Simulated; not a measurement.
# Two runs on C$_{7}$H$_{17}$InO

System: C$_{7}$H$_{17}$InO (InEt2(OiPr)).
Method of run 1: RKS PBE-D4/def2-TZVP.

The geometry comes from this level: PBE0-D4/def2-SVP. Text and figures count atoms from 1; the logs count them from 0 in places.

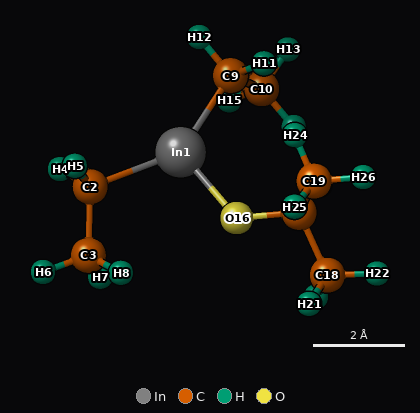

The structure (ball-and-stick view, seen at a tilt; atoms are numbered from 1 in the order of the input). Sticks mark near contacts.

## Input file, run 1
```yaml
crystal:
  periodic: [false, false, false]
  atoms:
    - {symbol: In, position_ang: [0.850131, 0.957054, 0.231659]}
    - {symbol: C, position_ang: [2.959806, 0.651957, 0.596693]}
    - {symbol: C, position_ang: [3.279214, -0.782682, 0.997233]}
    - {symbol: H, position_ang: [3.308481, 1.379663, 1.346609]}
    - {symbol: H, position_ang: [3.461371, 0.922064, -0.348731]}
    - {symbol: H, position_ang: [4.367930, -0.950764, 1.065325]}
    - {symbol: H, position_ang: [2.850627, -1.038599, 1.978945]}
    - {symbol: H, position_ang: [2.869701, -1.507302, 0.277740]}
    - {symbol: C, position_ang: [-0.699953, 2.478541, 0.204361]}
    - {symbol: C, position_ang: [-1.667812, 2.377093, 1.379608]}
    - {symbol: H, position_ang: [-1.232389, 2.352019, -0.753071]}
    - {symbol: H, position_ang: [-0.215762, 3.467468, 0.172293]}
    - {symbol: H, position_ang: [-2.460743, 3.142526, 1.317850]}
    - {symbol: H, position_ang: [-2.171732, 1.397724, 1.418361]}
    - {symbol: H, position_ang: [-1.163524, 2.520231, 2.349428]}
    - {symbol: O, position_ang: [0.118262, -0.881617, -0.223946]}
    - {symbol: C, position_ang: [-1.165095, -1.144422, -0.704735]}
    - {symbol: C, position_ang: [-1.539392, -2.573653, -0.339140]}
    - {symbol: C, position_ang: [-1.234581, -0.915766, -2.210970]}
    - {symbol: H, position_ang: [-1.919578, -0.471586, -0.234197]}
    - {symbol: H, position_ang: [-0.826382, -3.274711, -0.801695]}
    - {symbol: H, position_ang: [-2.556099, -2.831856, -0.675805]}
    - {symbol: H, position_ang: [-1.485250, -2.710548, 0.751166]}
    - {symbol: H, position_ang: [-0.997475, 0.132995, -2.455950]}
    - {symbol: H, position_ang: [-0.496369, -1.556023, -2.720092]}
    - {symbol: H, position_ang: [-2.233370, -1.139816, -2.618950]}
basis:
  gaussian: {orbitals: def2-TZVP, initial_orbitals: start.molden}
hamiltonian: {xc: pbe, dispersion: d4}
scf: {omitted_lower_state_checks: [starts]}
output: {orbitals: {seedname: orbitals}}
```

Command:
```bash
dft run in.yaml --threads 4 --pin off --events-out ev --progress --plain --max-ram 6963MiB
```

Hardware: 4 threads of Arm Neoverse V1, 23 GiB of memory available, shared host.

## Output (run 1)
```
Functional definition: PBE
  parameter kappa = 0.804
  parameter beta = 0.06672455060314922
  exchange = pbe_x(kappa = kappa, mu = beta*pi^2/3)
  correlation = pbe_c(beta = beta)
these checks for a lower state are left out or cut short: starts
2547 factors; their error is unknown
mean field evaluation 1: about -14748.2832 eV, gradient 1.2e1 eV
mean field evaluation 2: about -14748.4991 eV, gradient 2.3e-1 eV
mean field evaluation 4: about -14748.4129 eV, gradient 1.6e-3 eV
mean field -14748.41286309 eV, -541.9941758854 hartree, gradient 1.5e-5 eV, S^2 0.000000; 0 other end points of the search recorded, 0 dependent functions left out
reference -14748.41294152 eV, -541.9941787674 hartree; 44, 44 occupied and 356, 356 virtual orbitals, 2547 factors
Total energy: -14748.99722880 eV, -542.0156509290 hartree
Checks for a lower state left out: starts
```

For run 2 the input was changed thus:
```diff
+total_charge: 1
+magnetization: {spin_polarized: true, initial_magnetization: 1}
```

What does this change do to the results?

The two differ by one electron: at this geometry, removing it changes the energy by 7.97 eV. The HOMO goes from −5.41 to −10.42 eV. The LUMO goes from −1.61 to −10.30 eV. On the same kind of shared host run 2 took about 5 times as long.

## Output (run 2)
```
Functional definition: PBE
  parameter kappa = 0.804
  parameter beta = 0.06672455060314922
  exchange = pbe_x(kappa = kappa, mu = beta*pi^2/3)
  correlation = pbe_c(beta = beta)
these checks for a lower state are left out or cut short: starts
2547 factors; their error is unknown
mean field evaluation 1: about -14740.3212 eV, gradient 8.7e0 eV
mean field evaluation 2: about -14740.5603 eV, gradient 3.4e-1 eV
mean field evaluation 4: about -14740.4849 eV, gradient 2.6e-1 eV
mean field evaluation 8: about -14740.4889 eV, gradient 4.0e-3 eV
mean field evaluation 16: about -14740.4889 eV, gradient 1.4e-5 eV
mean field -14740.48885561 eV, -541.7029739813 hartree, gradient 1.8e-6 eV, S^2 0.753460; 0 other end points of the search recorded, 0 dependent functions left out
reference -14740.48892149 eV, -541.7029764025 hartree; 44, 43 occupied and 356, 357 virtual orbitals, 2547 factors
Total energy: -14741.03027275 eV, -541.7228706943 hartree
Checks for a lower state left out: starts
```

## The two runs side by side

```csv
quantity,run 1,run 2
outcome,converged,converged
total energy (hartree),−542.015651,−541.722871
HOMO (eV),−5.41,−10.42
LUMO (eV),−1.61,−10.30
basis functions,400,400
⟨S²⟩,–,0.753
wall time (shared host),8.5 s,43 s
```
